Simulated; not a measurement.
**Simulated STM of 2H-MoSSe on Au(111)**

Wanted: filled- and empty-state images of 2H-MoSSe on Au(111).

Main program and level: unnamed code; plane-wave DFT, PBE-D3(BJ), built-in PAW, in the first sound run; inputs show where later runs differ.

### 1. The starting structure

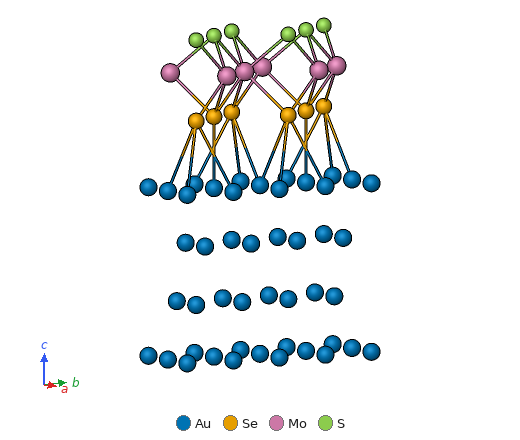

The cell as given, from the side, with the c axis up (gold blue, selenium orange, molybdenum pink, sulfur green). 1×2×1 cells are drawn. Bonds to atoms that aren't drawn are left out. Some periodic images of atoms are drawn too.

The cell holds 25 atoms: 16 Au, 3 Se, 3 Mo and 3 S. Cell: a = 5.629 Å, b = 5.629 Å, c = 30.460 Å, α = 90.0°, β = 90.0°, γ = 120.0°. Vacuum lies along c.

### 2. Relaxing the slab

The structure is relaxed first, because levels and dipoles at a surface follow the positions of the outer atoms.

Contents of input.yaml:

```yaml
crystal:
  lattice:
    - [5.6291651246, 0.0, 0.0]
    - [-2.8145825623, 4.875, 0.0]
    - [0.0, 0.0, 30.4598386731]
  atoms:
    - { symbol: Au, position: [0.0, 0.0, 0.2790559757] }
    - { symbol: Au, position: [0.0, 0.5, 0.2790559757] }
    - { symbol: Au, position: [0.5, 0.0, 0.2790559757] }
    - { symbol: Au, position: [0.5, 0.5, 0.2790559757] }
    - { symbol: Au, position: [0.33333333, 0.16666667, 0.3563902362] }
    - { symbol: Au, position: [0.33333333, 0.66666667, 0.3563902362] }
    - { symbol: Au, position: [0.83333333, 0.16666667, 0.3563902362] }
    - { symbol: Au, position: [0.83333333, 0.66666667, 0.3563902362] }
    - { symbol: Au, position: [0.16666667, 0.33333333, 0.4337244967] }
    - { symbol: Au, position: [0.16666667, 0.83333333, 0.4337244967] }
    - { symbol: Au, position: [0.66666667, 0.33333333, 0.4337244967] }
    - { symbol: Au, position: [0.66666667, 0.83333333, 0.4337244967] }
    - { symbol: Au, position: [0.0, 0.0, 0.5110587571] }
    - { symbol: Au, position: [0.0, 0.5, 0.5110587571] }
    - { symbol: Au, position: [0.5, 0.0, 0.5110587571] }
    - { symbol: Au, position: [0.5, 0.5, 0.5110587571] }
    - { symbol: Se, position: [0.5, 0.5, 0.6095491015] }
    - { symbol: Se, position: [0.83333333, 0.16666666, 0.6095491015] }
    - { symbol: Se, position: [0.16666667, 0.83333333, 0.6095491015] }
    - { symbol: Mo, position: [0.5, 0.83333333, 0.6689199171] }
    - { symbol: Mo, position: [0.83333333, 0.5, 0.6689199171] }
    - { symbol: Mo, position: [0.16666667, 0.16666666, 0.6689199171] }
    - { symbol: S, position: [0.5, 0.5, 0.7209440243] }
    - { symbol: S, position: [0.83333333, 0.16666666, 0.7209440243] }
    - { symbol: S, position: [0.16666667, 0.83333333, 0.7209440243] }
kpoints:
  mp_grid: { grid: [6, 6, 1] }
hamiltonian:
  xc: pbe
  dispersion: d3bj
scf:
  occupations: { method: fermi_dirac, width: 0.1 }
  convergence: { dr2_threshold: 1.0e-08 }
efield:
  axis: 3
  dipole_correction: true
  ramp_position: 0.97
  ramp_width: 0.06
relax:
  f_tol: 0.015
  max_steps: 90
  constraints: [{ sites: [0, 1, 2, 3, 4, 5, 6, 7] }]
output:
  write_potential: true
  write_density: true
  volumetric_format: npy
```

Run with:

```bash
dft run input.yaml --threads 4 --pin off --max-ram 12288MiB --backend cpu --events-out ev --progress --plain --runs-dir out
```

Numbers of over 12 decimals in the logs are rounded to 6 here.

What it wrote:

```text
Engine: dft, aarch64-unknown-linux-gnu
Pseudopotentials: kind: paw
Pseudopotential: Au, paw, valence charge 19, recommended cutoff 420 eV (normal), Au.paw
Pseudopotential: Se, paw, valence charge 16, recommended cutoff 420 eV (normal), Se.paw
Pseudopotential: Mo, paw, valence charge 14, recommended cutoff 420 eV (normal), Mo.paw
Pseudopotential: S, paw, valence charge 6, recommended cutoff 420 eV (normal), S.paw
Functional definition: PBE
  parameter kappa = 0.804
  parameter beta = 0.066725
  exchange = pbe_x(kappa = kappa, mu = beta*pi^2/3)
  correlation = pbe_c(beta = beta)
Crystal: 25 atoms, lattice volume = 835.884 Å³
Basis set: ecut = 420 eV, 16409 PW (Γ), exchange–correlation on 80×80×432 points (8 copies of the dense FFT grid, shifted against one another)
Bands: 248, of which v1, the nominal top of the filled ones, is band 206 counted from 1 (205 counted from 0)
Symmetry: 3 space group operations
Space group: P3 (ITA 143), of the structure as read, at distance tolerance 9.4e-5 Å
k-points: 8 of 36 (time reversal used)
Non-local potential: Au, projectors of the file, l = 0: 3, l = 1: 2, l = 2: 2, l = 3: 1
Non-local potential: Se, projectors of the file, l = 0: 2, l = 1: 2, l = 2: 3, l = 3: 1
Non-local potential: Mo, projectors of the file, l = 0: 3, l = 1: 2, l = 2: 2, l = 3: 1
Non-local potential: S, projectors of the file, l = 0: 2, l = 1: 2, l = 2: 2
PAW form: soft (Blöchl's): semilocal exchange-correlation on the pseudo side does not see the compensation charge
PAW one-centre angular grid: Au, 590 points (default); XC on 64 Gauss nodes
PAW one-centre angular grid: Se, 590 points (default); XC on 64 Gauss nodes
PAW one-centre angular grid: Mo, 590 points (default); XC on 64 Gauss nodes
PAW one-centre angular grid: S, 110 points (default); XC on 64 Gauss nodes
Initial density: superposition of atomic densities (neutral atoms: chi_scale 0, normalization atom), corrected by the library's trained network
Initial wavefunctions: pseudopotential atomic-orbital guess
Functional: x = pbe(κ = 0.804, μ = 0.219515), c = pbe(β = 0.066725)
SCF iter   1: F=—  HF=-244387.058416 eV  |F-HF|=—  |Δ(HF+E_count)|=         —  Δρ=3.75e-3  dr2=1.77e0  ethr=1.77e-3  p=-0.095 e·Å  D=-2.05e-2 V/Å  ΔV_dip=0.63 eV  dr2_dipole=1.65e-1  V_vac-E_F(+/−)=5.14/4.52 eV  ⟨swp⟩=7.8  Hψ=8479  notcnv=0  defer=85
efield: sawtooth ramp at fractional position 0.9700 (set: `efield.ramp_position`, or a place that a band, a saddle search or an elastic batch's reference lends), width 0.0600; the density the first Hamiltonian is built on has a dipole p = -0.095 e·Å; the dipole correction subtracts the counter field D = -2.05e-2 V/Å, which shifts the + side's vacuum level by +0.63 eV against the − side's; the planar-averaged density in the ramp window peaks in size at 2.4e-5 e/Å³
preconditioner: auto → LDOS  [metal: Δε(μ)=0.018 eV  Ē_g=8.576 eV  σ=0.100 eV  W_gap=0.05  n_scr=190 (ndim 8)  ℏωp=19.5 eV  f_vac=0.458  D(μ)=9.08/eV (n_scr^D=42)  β→1.0]
SCF iter   2: F=—  HF=-244387.030922 eV  |F-HF|=—  |Δ(HF+E_count)|=   2.75e-2  Δρ=2.66e-3  dr2=2.30e-1  ethr=4.31e-4  p=-0.062 e·Å  D=-1.34e-2 V/Å  ΔV_dip=0.41 eV  dr2_dipole=5.64e-2  V_vac-E_F(+/−)=5.49/5.08 eV  ⟨swp⟩=1.9  Hψ=2467  notcnv=0  defer=146
SCF iter   3: F=—  HF=-244387.061608 eV  |F-HF|=—  |Δ(HF+E_count)|=   3.07e-2  Δρ=3.28e-3  dr2=5.29e-1  ethr=5.59e-5  p=0.015 e·Å  D=3.31e-3 V/Å  ΔV_dip=-0.10 eV  dr2_dipole=6.64e-3  V_vac-E_F(+/−)=4.98/5.08 eV  ⟨swp⟩=2.8  Hψ=2911  notcnv=0  defer=146
SCF iter   4: F=—  HF=-244387.015655 eV  |F-HF|=—  |Δ(HF+E_count)|=   4.60e-2  Δρ=1.12e-3  dr2=7.33e-2  ethr=5.59e-5  p=-0.051 e·Å  D=-1.10e-2 V/Å  ΔV_dip=0.34 eV  dr2_dipole=2.91e-2  V_vac-E_F(+/−)=5.45/5.11 eV  ⟨swp⟩=2.4  Hψ=2909  notcnv=0  defer=146
SCF iter   5: F=—  HF=-244387.008266 eV  |F-HF|=—  |Δ(HF+E_count)|=   7.39e-3  Δρ=3.98e-4  dr2=6.36e-3  ethr=1.78e-5  p=-0.030 e·Å  D=-6.49e-3 V/Å  ΔV_dip=0.20 eV  dr2_dipole=1.93e-3  V_vac-E_F(+/−)=5.34/5.15 eV  ⟨swp⟩=1.9  Hψ=2280  notcnv=0  defer=145
SCF iter   6: F=—  HF=-244387.007733 eV  |F-HF|=—  |Δ(HF+E_count)|=   5.34e-4  Δρ=1.45e-4  dr2=6.75e-4  ethr=1.54e-6  p=-0.025 e·Å  D=-5.48e-3 V/Å  ΔV_dip=0.17 eV  dr2_dipole=4.84e-4  V_vac-E_F(+/−)=5.33/5.16 eV  ⟨swp⟩=2.0  Hψ=2653  notcnv=0  defer=145
SCF iter   7: F=—  HF=-244387.007805 eV  |F-HF|=—  |Δ(HF+E_count)|=   7.24e-5  Δρ=4.61e-5  dr2=1.32e-4  ethr=1.64e-7  p=-0.025 e·Å  D=-5.36e-3 V/Å  ΔV_dip=0.16 eV  dr2_dipole=7.65e-5  V_vac-E_F(+/−)=5.32/5.16 eV  ⟨swp⟩=1.9  Hψ=2414  notcnv=0  defer=145
SCF iter   8: F=—  HF=-244387.007796 eV  |F-HF|=—  |Δ(HF+E_count)|=   8.91e-6  Δρ=1.52e-5  dr2=1.53e-5  ethr=3.21e-8  p=-0.024 e·Å  D=-5.29e-3 V/Å  ΔV_dip=0.16 eV  dr2_dipole=8.09e-6  V_vac-E_F(+/−)=5.32/5.16 eV  ⟨swp⟩=1.9  Hψ=2086  notcnv=0  defer=145
SCF iter   9: F=—  HF=-244387.008816 eV  |F-HF|=—  |Δ(HF+E_count)|=   1.02e-3  Δρ=7.12e-6  dr2=8.79e-7  ethr=3.72e-9  p=-0.024 e·Å  D=-5.25e-3 V/Å  ΔV_dip=0.16 eV  dr2_dipole=4.29e-7  V_vac-E_F(+/−)=5.32/5.16 eV  ⟨swp⟩=2.0  Hψ=2676  notcnv=0  defer=145
SCF iter  10: F=—  HF=-244387.008817 eV  |F-HF|=—  |Δ(HF+E_count)|=   1.02e-6  Δρ=2.22e-6  dr2=1.10e-7  ethr=2.13e-10  p=-0.024 e·Å  D=-5.24e-3 V/Å  ΔV_dip=0.16 eV  dr2_dipole=3.20e-9  V_vac-E_F(+/−)=5.32/5.16 eV  ⟨swp⟩=2.4  Hψ=2750  notcnv=0  defer=145
SCF iter  11: F=—  HF=-244387.008817 eV  |F-HF|=—  |Δ(HF+E_count)|=   5.40e-8  Δρ=9.53e-7  dr2=1.42e-8  ethr=2.67e-11  p=-0.024 e·Å  D=-5.24e-3 V/Å  ΔV_dip=0.16 eV  dr2_dipole=8.20e-10  V_vac-E_F(+/−)=5.32/5.16 eV  ⟨swp⟩=2.4  Hψ=3034  notcnv=0  defer=145
SCF iter  12: F=-244387.008817 eV  HF=-244387.008817 eV  |F-HF|=5.15e-9  |Δ(HF+E_count)|=   1.83e-8  Δρ=4.30e-7  dr2=2.08e-9  ethr=2.43e-12  p=-0.024 e·Å  D=-5.24e-3 V/Å  ΔV_dip=0.16 eV  dr2_dipole=6.56e-10  V_vac-E_F(+/−)=5.32/5.16 eV  ⟨swp⟩=9.9  Hψ=12788  notcnv=0
SCF 1 converged in 12 iterations: F = -244387.008817 eV  dr2 = 2.08e-9
  greatest PAW one-centre occupation: 1.000 electrons in one spin orbital (limit 2), on the Au atom at site 15 (counted from 0), in its partial waves of l = 0
relax step   1: F+E_penalty+E_count = -244387.00881747 eV  Δ(F+E_penalty+E_count) = +0.000e0 eV  max|allowed force component| = 1.374e0 eV/Å  Δτ_max = 0.0000 Å  (12 SCF iters, accepted)
Initial density: handed on by an earlier stage of this run
Initial wavefunctions: those handed on with the density
iter 1 solved again at ethr=1.24e-4 eV; its pass at ethr=3.10e-3 eV (dr2=5.10e-1 eV) is discarded
[...]
preconditioner: auto → LDOS  [metal: Δε(μ)=0.017 eV  Ē_g=8.669 eV  σ=0.100 eV  W_gap=0.04  n_scr=190 (ndim 8)  ℏωp=19.5 eV  f_vac=0.460  D(μ)=9.93/eV (n_scr^D=56)  β→1.0]
SCF iter   2: F=—  HF=-244387.657465 eV  |F-HF|=—  |Δ(HF+E_count)|=   4.58e-7  Δρ=1.47e-4  dr2=6.94e-4  ethr=9.70e-8  p=-0.009 e·Å  D=-2.02e-3 V/Å  ΔV_dip=0.06 eV  dr2_dipole=2.36e-5  V_vac-E_F(+/−)=5.27/5.20 eV  ⟨swp⟩=2.5  Hψ=3845  notcnv=0  defer=149
SCF iter   3: F=—  HF=-244387.657427 eV  |F-HF|=—  |Δ(HF+E_count)|=   3.74e-5  Δρ=1.17e-4  dr2=5.69e-4  ethr=9.70e-8  p=-0.005 e·Å  D=-1.16e-3 V/Å  ΔV_dip=0.04 eV  dr2_dipole=7.58e-5  V_vac-E_F(+/−)=5.24/5.20 eV  ⟨swp⟩=2.1  Hψ=2876  notcnv=0  defer=149
SCF iter   4: F=—  HF=-244387.657379 eV  |F-HF|=—  |Δ(HF+E_count)|=   4.85e-5  Δρ=3.80e-5  dr2=5.25e-5  ethr=9.70e-8  p=-0.007 e·Å  D=-1.43e-3 V/Å  ΔV_dip=0.04 eV  dr2_dipole=9.87e-6  V_vac-E_F(+/−)=5.25/5.20 eV  ⟨swp⟩=2.0  Hψ=2338  notcnv=0  defer=149
SCF iter   5: F=—  HF=-244387.657279 eV  |F-HF|=—  |Δ(HF+E_count)|=   9.97e-5  Δρ=1.12e-5  dr2=5.16e-6  ethr=1.27e-8  p=-0.007 e·Å  D=-1.54e-3 V/Å  ΔV_dip=0.05 eV  dr2_dipole=1.93e-6  V_vac-E_F(+/−)=5.25/5.20 eV  ⟨swp⟩=2.0  Hψ=2570  notcnv=0  defer=149
SCF iter   6: F=—  HF=-244387.658299 eV  |F-HF|=—  |Δ(HF+E_count)|=   1.02e-3  Δρ=2.93e-6  dr2=5.89e-7  ethr=1.25e-9  p=-0.007 e·Å  D=-1.56e-3 V/Å  ΔV_dip=0.05 eV  dr2_dipole=2.88e-7  V_vac-E_F(+/−)=5.25/5.20 eV  ⟨swp⟩=2.0  Hψ=2769  notcnv=0  defer=149
SCF iter   7: F=—  HF=-244387.658299 eV  |F-HF|=—  |Δ(HF+E_count)|=   1.31e-8  Δρ=1.03e-6  dr2=6.91e-8  ethr=1.43e-10  p=-0.007 e·Å  D=-1.58e-3 V/Å  ΔV_dip=0.05 eV  dr2_dipole=3.07e-8  V_vac-E_F(+/−)=5.25/5.20 eV  ⟨swp⟩=2.0  Hψ=2559  notcnv=0  defer=149
SCF iter   8: F=-244387.658299 eV  HF=-244387.658299 eV  |F-HF|=5.59e-9  |Δ(HF+E_count)|=   5.88e-9  Δρ=5.30e-7  dr2=7.37e-9  ethr=2.43e-12  p=-0.007 e·Å  D=-1.58e-3 V/Å  ΔV_dip=0.05 eV  dr2_dipole=2.44e-9  V_vac-E_F(+/−)=5.25/5.20 eV  ⟨swp⟩=9.0  Hψ=13339  notcnv=0
SCF 7 converged in 8 iterations: F = -244387.658299 eV  dr2 = 7.37e-9
relax step   7: F+E_penalty+E_count = -244387.65829895 eV  Δ(F+E_penalty+E_count) = -8.565e-5 eV  max|allowed force component| = 1.960e-3 eV/Å  Δτ_max = 0.0055 Å  (8 SCF iters, accepted)
NSCF: frozen V_eff on 8 k-points
the band table was solved once a step of the walk had ended and its energy, with any forces and stress, was formed, with the checks that follow a solve (8500 applications of the Hamiltonian). They found nothing against the state; the energy, forces and stress were not computed again (output.eigenvalues in the input reference)
SCF converged after 8 iterations
Free energy (F): -244387.658299 eV
Harris-Foulkes:  -244387.658299 eV  (|F-HF|=5.59e-9)
Internal energy: -244387.361136 eV  (E = F + TS)
E sigma→0 (E₀):  -244387.509718 eV
Entropy (-TS):   -0.297162 eV (-11.886 meV/atom)
Fermi energy:    6.761668 eV
Dipole field:    D = -0.001609 V/Å  (p = -0.007431 e·Å, saw-weighted, corrected)
Work function:   Φ+ = 5.2532 eV   Φ− = 5.2042 eV
Levels:          The Fermi level and band energies are counted from a zero that moves with the ramp; work functions are not
--- Per-component energies (eV) ---
  E_band       = -9577.948204
  E_kinetic    = 11687.326218
  E_local      = -821030.825684  (includes V_loc(G=0)·N_el)
  E_nonlocal   = -85.818354
  E_hartree    = 405540.784650
  E_xc         = -4806.642663
  E_vxc        = -5653.103272  (∫ρ·V_xc dr)
  E_paw        = -172446.805042  (= ΣΔE_a)
  E_vpaw       = -5576.400443  (= ΣTr[D̂ρ^β])
  E_aug_tail   = 0.021434  (compensation charges beyond the density's cutoff)
  E_efield     = 0.000006  (sawtooth field / dipole correction)
  E_vefield    = -0.711479  (∫n·V_field dr)
  E_ewald      = 336767.430229
  E_disp       = -12.831929  (pairwise vdW)
  E_smearing   = -0.297162  (= −TS)
  E_closure    = -0.000000  (closes the sum)
  Σ components = -244387.658299   (vs F -244387.658299, Δ=0.00e0)
--- Forces (eV/Å), atoms counted from 1 ---
  atom   1  Au     0.00433952    -0.00301113    -0.68227444
  atom   2  Au     0.00043796     0.00526370    -0.68227444
  atom   3  Au    -0.00477748    -0.00225257    -0.68227444
  atom   4  Au     0.00000000     0.00000000    -0.67623047
  atom   5  Au     0.00057628     0.02177143     0.66608411
  atom   6  Au     0.01856647    -0.01138479     0.66608411
  atom   7  Au    -0.00000000     0.00000000     0.72016050
  atom   8  Au    -0.01914275    -0.01038664     0.66608411
  atom   9  Au    -0.00001842    -0.00002703     0.00008208
  atom  10  Au    -0.00000000    -0.00000000     0.00004970
  atom  11  Au     0.00003261    -0.00000244     0.00008208
  atom  12  Au    -0.00001420     0.00002946     0.00008208
  atom  13  Au     0.00007377     0.00019818     0.00036350
  atom  14  Au    -0.00020851    -0.00003520     0.00036350
  atom  15  Au     0.00013474    -0.00016298     0.00036350
  atom  16  Au     0.00000000    -0.00000000    -0.00056688
  atom  17  Se     0.00000000     0.00000000    -0.00027685
  atom  18  Se    -0.00000000     0.00000000     0.00056098
  atom  19  Se     0.00000000    -0.00000000     0.00033250
  atom  20  Mo     0.00010014    -0.00009028     0.00037573
  atom  21  Mo    -0.00012826    -0.00004159     0.00037573
  atom  22  Mo     0.00002811     0.00013187     0.00037573
  atom  23  S     -0.00000000     0.00000000    -0.00172693
  atom  24  S     -0.00000000     0.00000000     0.00195954
  atom  25  S     -0.00000000     0.00000000     0.00186573
  max |Σ_I F_I| component: 2.08e-5 eV/Å
--- Band table (eV; the first three rows and the last of 8) ---
  k-point 0: bands = [... 202 lower, 6.5903, 6.5903, 6.6380, 7.4841, 7.4841, 7.6585, 7.6585, 7.6931, ... 38 higher]
  k-point 1: bands = [... 202 lower, 5.8184, 6.3226, 6.7546, 6.7718, 6.9685, 7.3017, 7.3399, 7.7228, ... 38 higher]
  k-point 2: bands = [... 202 lower, 5.6623, 5.8648, 6.6634, 6.8549, 6.8644, 7.3409, 7.4133, 7.6114, ... 38 higher]
  k-point 7: bands = [... 202 lower, 5.0781, 5.0791, 5.7380, 5.7391, 5.8150, 7.4262, 7.4265, 7.4533, ... 38 higher]
--- Relaxed structure (7 steps of the walk, 7 accepted, 0 SCFs on fresh bases) ---
  F+E_penalty+E_count = -244387.65829895 eV   max|allowed force component| = 1.960e-3 eV/Å
  atoms:
    - { symbol: Au, position: [0, -8.659739584631594e-17, 0.2790559757] }
    - { symbol: Au, position: [-2.7755575615628914e-17, 0.500000, 0.2790559757] }
    - { symbol: Au, position: [0.500000, -8.659739584631594e-17, 0.2790559757] }
    - { symbol: Au, position: [0.5, 0.500000, 0.2790559757] }
    - { symbol: Au, position: [0.333333, 0.166667, 0.3563902362] }
    - { symbol: Au, position: [0.333333, 0.666667, 0.3563902362] }
    - { symbol: Au, position: [0.833333, 0.166667, 0.3563902362] }
    - { symbol: Au, position: [0.833333, 0.666667, 0.3563902362] }
    - { symbol: Au, position: [0.167296, 0.333571, 0.437109] }
    - { symbol: Au, position: [0.166667, 0.833333, 0.436411] }
    - { symbol: Au, position: [0.666429, 0.333725, 0.437109] }
    - { symbol: Au, position: [0.666275, 0.832704, 0.437109] }
    - { symbol: Au, position: [-0.00134663, -0.00143396, 0.518966] }
    - { symbol: Au, position: [0.00143396, 0.500087, 0.518966] }
    - { symbol: Au, position: [0.499913, 0.00134663, 0.518966] }
    - { symbol: Au, position: [0.5, 0.500000, 0.521068] }
    - { symbol: Se, position: [0.5, 0.500000, 0.613695] }
    - { symbol: Se, position: [0.833333, 0.166667, 0.613343] }
    - { symbol: Se, position: [0.166667, 0.833333, 0.613367] }
    - { symbol: Mo, position: [0.500059, 0.833808, 0.669175] }
    - { symbol: Mo, position: [0.833749, 0.499941, 0.669175] }
    - { symbol: Mo, position: [0.166192, 0.166251, 0.669175] }
    - { symbol: S, position: [0.5, 0.500000, 0.719091] }
    - { symbol: S, position: [0.833333, 0.166667, 0.719171] }
    - { symbol: S, position: [0.166667, 0.833333, 0.719162] }
```

The job ended after 10 min (4 threads of Arm Neoverse V1, shared host; peak memory 4.4 GiB).

Relaxation path:

```tsv
step	energy less that of the first step (eV)	largest force component (eV/Å)
1	0.0000	1.3744
2	-0.4496	1.3240
3	-0.6064	0.1981
4	-0.6467	0.1161
5	-0.6490	0.0230
6	-0.6494	0.0174
7	-0.6495	0.0020
```

The run keeps the 3 symmetry operations that it works with, so distortions that break them were not tested.

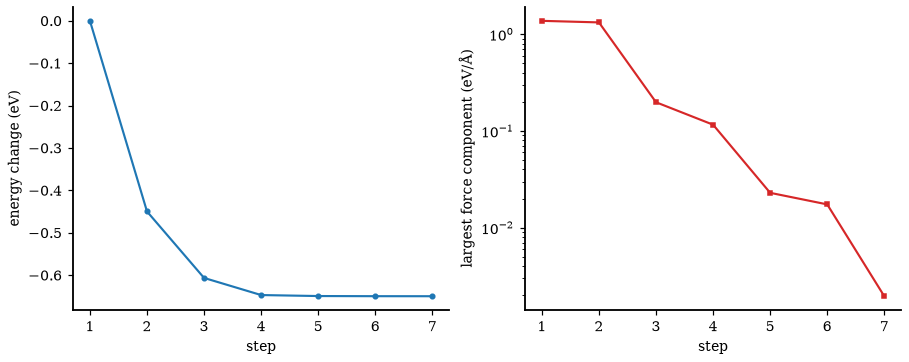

Energy and largest force along the relaxation.

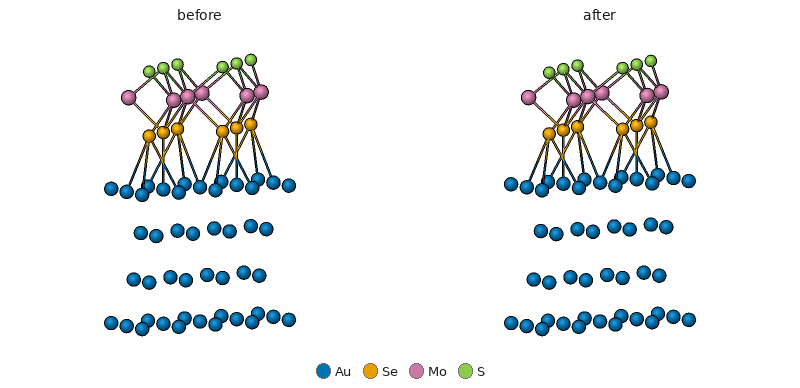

Before and after, at one scale. Bonds to atoms that aren't drawn are left out.

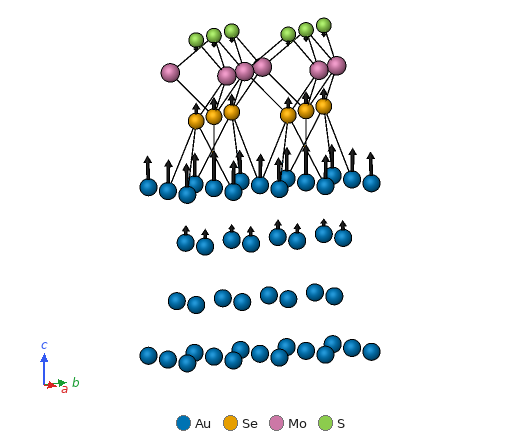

Displacements in the relaxation, exaggerated; the longest in the cell stands for 0.30 Å. Bonds to atoms that aren't drawn are left out. 1×2×1 cells are drawn. Some periodic images of atoms are drawn too.

The atoms that moved most (Å):

```tsv
atom	dx	dy	dz	length
Au16	0.000	0.000	0.305	0.305
Au13	-0.004	-0.007	0.241	0.241
Au15	-0.004	0.007	0.241	0.241
Au14	0.008	0.000	0.241	0.241
Se17	0.000	0.000	0.126	0.126
Se19	0.000	0.000	0.116	0.116
Se18	0.000	0.000	0.116	0.116
Au11	-0.002	0.002	0.103	0.103
```

This step gave:

```yaml
energy_at_zero_smearing: -244387.5097 eV
work_function_upper_face: 5.253 eV
work_function_lower_face: 5.204 eV
dipole_along_the_normal: -0.007431 e·Å
step_between_the_vacuum_levels: 0.04900 eV
```

The relaxation took 7 steps and lowered the energy by 0.65 eV; the largest force on the free atoms ends at 0.0020 eV/Å.

The work function of the upper face is 5.25 eV.

(Part 1 of 3 ends here.)

[Logs are printed without paths, hosts, clocks, repeated set-up lines and the standing remarks that a program may print on its own settings, such as how far it seeks lower states.]

[Hosts, paths, dates, database ids (printed as entryN), source tags and the programs' standing remarks are cut or masked in the printed files.]
